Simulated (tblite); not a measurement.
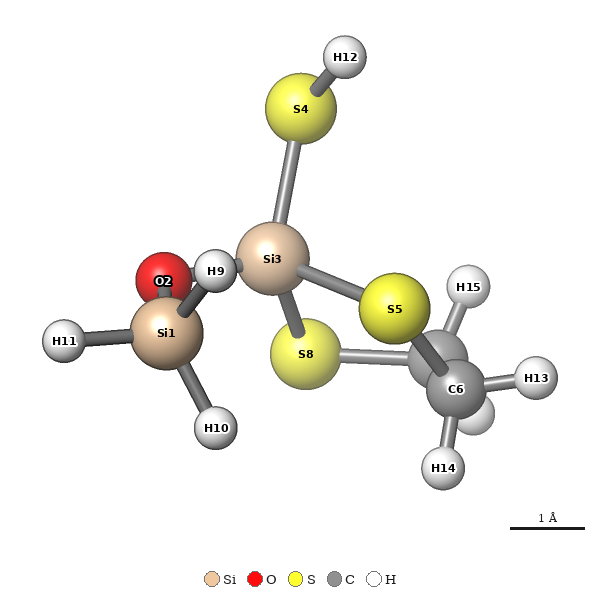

Figure 1. The structure as given in the input (ball-and-stick view, seen at a tilt; atoms are numbered from 1 in the order of the input). Bond lengths as drawn: C–C 1.48 Å, C–H 1.12 Å, C–S 1.80 to 1.83 Å, H–S 1.39 Å, H–Si 1.46 to 1.47 Å, O–Si 1.67 to 1.71 Å and S–Si 2.14 to 2.16 Å.

## Run report: C2H8OS3Si2, geometry relaxation (part 1 of 4)

The run: geometry relaxation of C2H8OS3Si2, SMILES [SiH3]O[Si]1(S)SCCS1. Method and program: GFN2-xTB geometry optimisation, gas phase (tblite 0.8.0).

It belongs to a series of runs on one base structure; here: O replaced by S.

The input
```
{"job": {"kind": "relax", "xc": "GFN2-xTB", "basis": "xTB"}, "charge": 0, "multiplicity": 1}
Si     2.833100    -0.126200    -0.624400
O      2.132400     0.046300     0.922800
Si     0.506200     0.424500     0.944800
S      0.021100     2.261600     1.920200
S     -0.395100     0.522000    -1.010300
C     -1.727700    -0.673500    -0.879400
C     -2.179600    -0.799300     0.523600
S     -0.748300    -1.207400     1.591600
H      2.765300     1.117500    -1.398300
H      2.202400    -1.178600    -1.420300
H      4.259400    -0.394100    -0.390300
H      0.030100     3.368700     1.083600
H     -2.581600    -0.237900    -1.451200
H     -1.508700    -1.649600    -1.376400
H     -2.646700     0.129100     0.953200
H     -2.970000    -1.594100     0.599500
```

The first line tells a small driver script what to run in tblite; the rest is the geometry in Å.

Launch command:
```bash
OMP_NUM_THREADS=1 python <driver script> task.json out
```

The program's output
```
step      E/eV     max force
  0    -701.18152    2.075
  1    -701.37924    1.469
  2    -701.50971    0.978
  3    -701.61449    1.087
  4    -701.72782    0.825
  5    -701.78389    0.604
  6    -701.82423    0.392
  7    -701.85149    0.369
  8    -701.87268    0.395
  9    -701.89218    0.401
 10    -701.90950    0.330
 11    -701.92610    0.260
 12    -701.94064    0.250
 13    -701.95069    0.212
 14    -701.95860    0.232
 15    -701.96732    0.220
 16    -701.97758    0.291
 17    -701.98816    0.260
 18    -701.99764    0.233
 19    -702.00653    0.240
 20    -702.01569    0.263
 21    -702.02381    0.265
 22    -702.02939    0.169
 23    -702.03329    0.161
 24    -702.03746    0.168
 25    -702.04298    0.211
 26    -702.04891    0.211
 27    -702.05356    0.185
 28    -702.05735    0.196
 29    -702.06138    0.174
 30    -702.06640    0.218
 31    -702.07195    0.236
 32    -702.07636    0.169
 33    -702.07948    0.167
 34    -702.08201    0.138
 35    -702.08450    0.148
 36    -702.08709    0.145
 37    -702.08935    0.139
 38    -702.09141    0.110
 39    -702.09309    0.085
 40    -702.09454    0.082
 41    -702.09543    0.083
 42    -702.09669    0.090
 43    -702.09776    0.077
 44    -702.09874    0.065
 45    -702.09944    0.063
 46    -702.10008    0.093
 47    -702.10076    0.098
 48    -702.10144    0.068
 49    -702.10202    0.051
 50    -702.10248    0.049
 51    -702.10289    0.063
 52    -702.10330    0.055
 53    -702.10369    0.054
 54    -702.10406    0.062
 55    -702.10447    0.064
 56    -702.10496    0.075
 57    -702.10557    0.072
 58    -702.10623    0.073
 59    -702.10692    0.066
 60    -702.10751    0.062
 61    -702.10808    0.064
 62    -702.10854    0.049
 63    -702.10899    0.039
 64    -702.10927    0.039
 65    -702.10958    0.039
 66    -702.10977    0.036
 67    -702.10991    0.022
 68    -702.11001    0.023
 69    -702.11012    0.023
 70    -702.11025    0.031
 71    -702.11044    0.029
 72    -702.11057    0.031
 73    -702.11071    0.024
 74    -702.11082    0.028
 75    -702.11092    0.028
 76    -702.11101    0.020
 77    -702.11110    0.021
 78    -702.11117    0.018
 79    -702.11125    0.025
 80    -702.11135    0.033
 81    -702.11145    0.029
 82    -702.11156    0.036
 83    -702.11170    0.029
 84    -702.11192    0.030
 85    -702.11217    0.045
 86    -702.11262    0.057
 87    -702.11301    0.045
 88    -702.11297    0.073
 89    -702.11352    0.039
 90    -702.11365    0.033
 91    -702.11409    0.044
 92    -702.11432    0.041
 93    -702.11494    0.050
 94    -702.11533    0.040
 95    -702.11557    0.041
 96    -702.11565    0.057
 97    -702.11591    0.035
 98    -702.11611    0.040
 99    -702.11643    0.045
100    -702.11668    0.045
101    -702.11699    0.035
102    -702.11733    0.041
103    -702.11770    0.058
104    -702.11778    0.125
105    -702.11809    0.138
106    -702.11873    0.049
107    -702.11916    0.046
108    -702.11276    0.665
109    -702.12130    0.111
110    -702.12256    0.083
111    -702.10907    0.859
112    -702.12442    0.065
113    -702.12578    0.053
114    -702.11091    0.896
115    -702.12771    0.057
116    -702.12892    0.076
117    -702.12462    0.627
118    -702.13105    0.104
119    -702.13205    0.129
120    -702.13300    0.401
121    -702.13501    0.171
122    -702.13626    0.132
123    -702.14031    0.114
124    -702.14125    0.072
125    -702.14231    0.063
126    -702.14354    0.071
127    -702.14462    0.139
128    -702.14599    0.087
129    -702.14711    0.074
130    -702.14856    0.089
131    -702.14881    0.087
132    -702.14933    0.079
133    -702.14962    0.063
134    -702.14999    0.055
135    -702.15023    0.039
136    -702.15041    0.046
137    -702.15059    0.034
138    -702.15081    0.041
139    -702.15116    0.046
140    -702.15169    0.054
141    -702.15243    0.064
142    -702.15330    0.075
143    -702.15410    0.069
144    -702.15459    0.079
145    -702.15493    0.045
146    -702.15527    0.041
147    -702.15581    0.070
148    -702.15615    0.060
149    -702.15671    0.062
150    -702.15718    0.041
151    -702.15766    0.042
152    -702.15788    0.080
153    -702.15809    0.036
154    -702.15822    0.025
155    -702.15832    0.020
156    -702.15841    0.016
157    -702.15847    0.011
158    -702.15850    0.007
```

Trajectory as extended XYZ (Å, eV, eV/Å), 51 of the 159 frames kept, from step=0 to step=158
```
16
Properties=species:S:1:pos:R:3:forces:R:3 step=0 energy=-701.18152
Si    2.8331   -0.1262   -0.6244    0.6220   0.0230   0.3530
O     2.1324    0.0463    0.9228   -1.3620   0.3490  -1.5260
Si    0.5062    0.4245    0.9448    0.5490  -0.6730  -0.3170
S     0.0211    2.2616    1.9202   -0.0390   1.0250   0.3740
S    -0.3951    0.5220   -1.0103    0.5430   0.5380  -0.8630
C    -1.7277   -0.6735   -0.8794   -1.1110  -0.0280  -1.2550
C    -2.1796   -0.7993    0.5236   -1.0230  -0.1360   1.3430
S    -0.7483   -1.2074    1.5916    0.0750  -0.2150   0.5520
H     2.7653    1.1175   -1.3983   -0.2310   0.0090   0.2670
H     2.2024   -1.1786   -1.4203   -0.0470   0.0060   0.2840
H     4.2594   -0.3941   -0.3903   -0.4090  -0.0370   0.3280
H     0.0301    3.3687    1.0836    0.1760  -1.2070   0.1840
H    -2.5816   -0.2379   -1.4512    0.5410  -0.1490   0.0970
H    -1.5087   -1.6496   -1.3764    0.2930   0.6630   0.5720
H    -2.6467    0.1291    0.9532    0.5160  -0.5920  -0.5670
H    -2.9700   -1.5941    0.5995    0.9070   0.4240   0.1750
16
Properties=species:S:1:pos:R:3:forces:R:3 step=3 energy=-701.61449
Si    2.8635   -0.1245   -0.6221   -0.0910   0.0080  -0.5330
O     2.0622    0.0655    0.8167   -0.0690   0.0550  -0.2710
Si    0.4933    0.4019    0.9210   -0.9790   0.4380  -0.1760
S     0.0243    2.3013    1.9558    0.1630  -0.6720   0.4700
S    -0.3715    0.5455   -1.0673   -0.2580  -0.1740  -0.1050
C    -1.7697   -0.6630   -0.8962    0.4770   0.3510   0.4490
C    -2.1917   -0.8048    0.5586    0.6620   0.0450  -0.4290
S    -0.7471   -1.2184    1.6270   -0.0370   0.0830   0.0500
H     2.7482    1.1180   -1.3761   -0.0860   0.1170   0.0910
H     2.2026   -1.1753   -1.3944    0.0510  -0.0430   0.1540
H     4.2438   -0.4004   -0.3565    0.2690  -0.1320   0.4610
H     0.0452    3.2892    1.0818    0.1420  -0.2210  -0.4530
H    -2.5752   -0.2336   -1.4669   -0.3170   0.1380  -0.2510
H    -1.4843   -1.6144   -1.3421    0.2010   0.0400   0.1060
H    -2.6232    0.1119    0.9274   -0.0740   0.3420   0.1550
H    -2.9281   -1.5899    0.6219   -0.0540  -0.3780   0.2820
16
Properties=species:S:1:pos:R:3:forces:R:3 step=6 energy=-701.82423
Si    2.8865   -0.1217   -0.6650   -0.1020   0.0520   0.1450
O     1.9741    0.0937    0.7051   -0.1200   0.0960   0.1440
Si    0.4035    0.4278    0.8831    0.1080   0.1750  -0.0120
S     0.0463    2.2690    2.0212    0.1310  -0.2540  -0.2680
S    -0.3833    0.5534   -1.1234   -0.2360   0.1740   0.1320
C    -1.7627   -0.6235   -0.8891   -0.0110  -0.1250  -0.1560
C    -2.1595   -0.8003    0.5597   -0.2250   0.1450   0.0460
S    -0.7476   -1.2140    1.6566    0.0470   0.2360  -0.2470
H     2.7269    1.1403   -1.3558    0.0980   0.2150  -0.1910
H     2.2064   -1.1883   -1.3656    0.0500  -0.2680  -0.2020
H     4.2524   -0.4188   -0.2752   -0.1070   0.0030   0.2560
H     0.0734    3.1830    1.0420    0.0500  -0.3480   0.0800
H    -2.5899   -0.2249   -1.4920    0.1140  -0.1770   0.2500
H    -1.4422   -1.5772   -1.3032    0.0590  -0.0550  -0.1160
H    -2.6069    0.1243    0.9229   -0.0250   0.0080   0.1790
H    -2.8850   -1.6140    0.6673    0.1680   0.1230  -0.0410
16
Properties=species:S:1:pos:R:3:forces:R:3 step=9 energy=-701.89218
Si    2.8757   -0.1151   -0.6681   -0.0570   0.0130   0.0210
O     1.9456    0.1121    0.6946    0.2450   0.0080  -0.0980
Si    0.3846    0.4536    0.8655    0.1450  -0.2260  -0.1600
S     0.0687    2.2261    2.0175    0.0100   0.1800   0.1690
S    -0.4186    0.5802   -1.1227   -0.0980   0.3080  -0.0800
C    -1.7564   -0.6271   -0.8922   -0.1090  -0.0720   0.1120
C    -2.1642   -0.7815    0.5579    0.0550  -0.0070   0.0690
S    -0.7419   -1.1845    1.6343    0.0490  -0.0460   0.0110
H     2.7354    1.1672   -1.3719    0.1210  -0.1860   0.0060
H     2.2191   -1.2196   -1.3798    0.2010   0.1100   0.0130
H     4.2382   -0.4225   -0.2184   -0.3730   0.0870   0.1200
H     0.0883    3.1159    1.0333    0.0400  -0.0910  -0.0460
H    -2.5896   -0.2426   -1.4748   -0.1400  -0.0900  -0.0670
H    -1.4227   -1.5770   -1.3077    0.0330  -0.0260  -0.0030
H    -2.6098    0.1345    0.9453   -0.0600  -0.0030  -0.0280
H    -2.8600   -1.6108    0.6758   -0.0610   0.0400  -0.0400
16
Properties=species:S:1:pos:R:3:forces:R:3 step=13 energy=-701.95069
Si    2.8636   -0.1075   -0.6810    0.0920  -0.0190  -0.0470
O     1.9500    0.1350    0.6669   -0.0600  -0.0050   0.0370
Si    0.3867    0.4535    0.8240   -0.0420   0.0880   0.1270
S     0.0985    2.2039    2.0439    0.0570  -0.0460  -0.1190
S    -0.4857    0.6595   -1.1352   -0.1470  -0.0410   0.1300
C    -1.7663   -0.6281   -0.8864   -0.0090   0.1500  -0.0570
C    -2.1598   -0.7680    0.5686   -0.0260  -0.0830  -0.0410
S    -0.7249   -1.1730    1.6202    0.0290  -0.1300   0.0080
H     2.7677    1.1598   -1.3910    0.0580  -0.0020  -0.1380
H     2.2710   -1.2310   -1.3937    0.0110  -0.0100  -0.1070
H     4.1601   -0.4115   -0.1255    0.1490  -0.0080   0.1500
H     0.1135    3.0303    1.0109    0.0130   0.1310   0.0210
H    -2.6181   -0.2839   -1.4713   -0.0790  -0.1070  -0.0350
H    -1.3946   -1.5702   -1.3022    0.0110   0.1540   0.1300
H    -2.6213    0.1427    0.9583    0.0510  -0.0620  -0.0810
H    -2.8481   -1.6026    0.6820   -0.1080  -0.0110   0.0210
16
Properties=species:S:1:pos:R:3:forces:R:3 step=16 energy=-701.97758
Si    2.8744   -0.1079   -0.6909    0.0880  -0.0060   0.2120
O     1.9527    0.1417    0.6604   -0.1570  -0.0100  -0.2150
Si    0.3863    0.4571    0.8240   -0.0520  -0.1670  -0.0100
S     0.1198    2.1958    2.0408    0.0240   0.1690  -0.0580
S    -0.5395    0.6969   -1.1169    0.0850   0.1410   0.1200
C    -1.7774   -0.6095   -0.8868   -0.1960  -0.2010   0.0770
C    -2.1609   -0.7775    0.5679   -0.1350   0.0030   0.0500
S    -0.7135   -1.1931    1.6131   -0.0810   0.0480  -0.1800
H     2.7962    1.1475   -1.4235    0.0440   0.0060  -0.1010
H     2.3010   -1.2316   -1.4184   -0.0080  -0.0200  -0.0770
H     4.1424   -0.4046   -0.0616    0.1320  -0.0070   0.0430
H     0.1263    3.0241    1.0037    0.0090   0.0710   0.0980
H    -2.6488   -0.3211   -1.4783    0.0320  -0.0050   0.0450
H    -1.3799   -1.5443   -1.2803    0.1150  -0.0080  -0.0560
H    -2.6197    0.1361    0.9504    0.0640  -0.0210   0.0730
H    -2.8669   -1.6006    0.6849    0.0370   0.0060  -0.0210
16
Properties=species:S:1:pos:R:3:forces:R:3 step=19 energy=-702.00653
Si    2.9036   -0.1106   -0.6845    0.0560  -0.0250  -0.0960
O     1.9284    0.1474    0.6196   -0.0470  -0.0560  -0.1110
Si    0.3685    0.4486    0.8229   -0.0820   0.0970  -0.0590
S     0.1494    2.2034    2.0347    0.0190   0.0160   0.1050
S    -0.5979    0.7517   -1.0808   -0.1670  -0.0190  -0.0200
C    -1.8066   -0.6076   -0.8790    0.1570  -0.0470  -0.0110
C    -2.1770   -0.7888    0.5711   -0.0310   0.0410   0.0020
S    -0.7138   -1.2150    1.5841   -0.0940  -0.0640  -0.0230
H     2.8352    1.1304   -1.4711    0.0910  -0.1780   0.1010
H     2.3365   -1.2309   -1.4528    0.1300   0.1310   0.1060
H     4.1447   -0.3986    0.0196   -0.0280   0.0260  -0.0920
H     0.1436    3.0295    1.0040    0.0090   0.1190  -0.0270
H    -2.6811   -0.3628   -1.4823    0.0530   0.0540   0.0380
H    -1.3448   -1.5138   -1.2613    0.0650  -0.1010  -0.1360
H    -2.6104    0.1295    0.9546   -0.0860   0.0920   0.2040
H    -2.8859   -1.6034    0.6898   -0.0450  -0.0860   0.0200
16
Properties=species:S:1:pos:R:3:forces:R:3 step=22 energy=-702.02939
Si    2.9334   -0.1155   -0.6844   -0.0280  -0.0110   0.0010
O     1.8960    0.1453    0.5663   -0.0530  -0.0330   0.0130
Si    0.3437    0.4530    0.8134   -0.0230   0.1240  -0.0010
S     0.1760    2.2142    2.0403    0.0260  -0.0410  -0.0350
S    -0.6646    0.7955   -1.0572   -0.1480  -0.0380  -0.0720
C    -1.8148   -0.6157   -0.8746    0.0350   0.0880  -0.0230
C    -2.1979   -0.7919    0.5759    0.0270  -0.0440  -0.0150
S    -0.7251   -1.2360    1.5571    0.0770   0.0260   0.1040
H     2.8797    1.0978   -1.4960    0.1200   0.0270   0.0360
H     2.3816   -1.2184   -1.4671    0.0870  -0.0880   0.0120
H     4.1444   -0.3910    0.0712    0.0060   0.0140  -0.0830
H     0.1592    3.0441    1.0057    0.0070   0.0310   0.0630
H    -2.6945   -0.3887   -1.4784    0.0740  -0.0120  -0.0200
H    -1.3088   -1.5021   -1.2647   -0.0980   0.0430   0.0250
H    -2.6134    0.1319    0.9851   -0.0650  -0.1250  -0.0110
H    -2.9025   -1.6135    0.6960   -0.0430   0.0390   0.0060
16
Properties=species:S:1:pos:R:3:forces:R:3 step=25 energy=-702.04298
Si    2.9467   -0.1198   -0.6852   -0.0470  -0.0030   0.0740
O     1.8674    0.1415    0.5309   -0.0390   0.0000  -0.0600
Si    0.3223    0.4722    0.7992   -0.0330  -0.1050  -0.1060
S     0.2016    2.2132    2.0427    0.0080   0.0670   0.0160
S    -0.7363    0.8315   -1.0513    0.1530   0.1160   0.0530
C    -1.8195   -0.6102   -0.8718   -0.1680  -0.0980   0.0810
C    -2.2050   -0.8007    0.5789    0.0200  -0.0480   0.0550
S    -0.7188   -1.2410    1.5524   -0.0010   0.1750  -0.0220
H     2.9334    1.0816   -1.5100    0.0820   0.0950   0.0190
H     2.4321   -1.2281   -1.4778    0.0390  -0.1450  -0.0160
H     4.1370   -0.3823    0.1038    0.0400   0.0000  -0.0460
H     0.1736    3.0507    1.0142    0.0040   0.0380   0.0720
H    -2.6988   -0.4131   -1.4806   -0.0740   0.0030  -0.0570
H    -1.2972   -1.4861   -1.2611   -0.0230   0.0160   0.0320
H    -2.6269    0.1138    1.0034   -0.0080  -0.0800  -0.0600
H    -2.9193   -1.6143    0.7009    0.0480  -0.0290  -0.0330
16
Properties=species:S:1:pos:R:3:forces:R:3 step=28 energy=-702.05735
Si    2.9590   -0.1268   -0.6817    0.0150  -0.0200  -0.1110
O     1.8231    0.1345    0.4763    0.0680   0.0100  -0.0550
Si    0.2901    0.4896    0.7736    0.0860   0.0380   0.0340
S     0.2306    2.2192    2.0476    0.0080  -0.0380   0.0070
S    -0.7989    0.8747   -1.0414    0.0190  -0.0350   0.0270
C    -1.8405   -0.6101   -0.8625   -0.0110   0.0330  -0.0490
C    -2.2124   -0.8179    0.5872   -0.0710   0.0320  -0.0330
S    -0.7148   -1.2262    1.5507   -0.0700   0.0410   0.0020
H     3.0050    1.0744   -1.5154    0.0150   0.0040   0.0740
H     2.4941   -1.2571   -1.4853    0.0420  -0.0290   0.0460
H     4.1425   -0.3739    0.1250   -0.0150  -0.0030   0.0100
H     0.1894    3.0714    1.0358    0.0020   0.0750   0.0200
H    -2.7100   -0.4353   -1.4908   -0.1500  -0.0100   0.0300
H    -1.2886   -1.4653   -1.2528    0.0270  -0.0160   0.0140
H    -2.6450    0.0830    1.0180   -0.0540   0.0920  -0.0080
H    -2.9311   -1.6253    0.7044    0.0890  -0.1740  -0.0110
```

Cost: the GFN2-xTB geometry optimisation behind this (16 atoms in its input) took 2.4 s on one thread of Intel Xeon Platinum 8375C, with a peak memory of 0.18 GiB. The host was shared with other jobs.
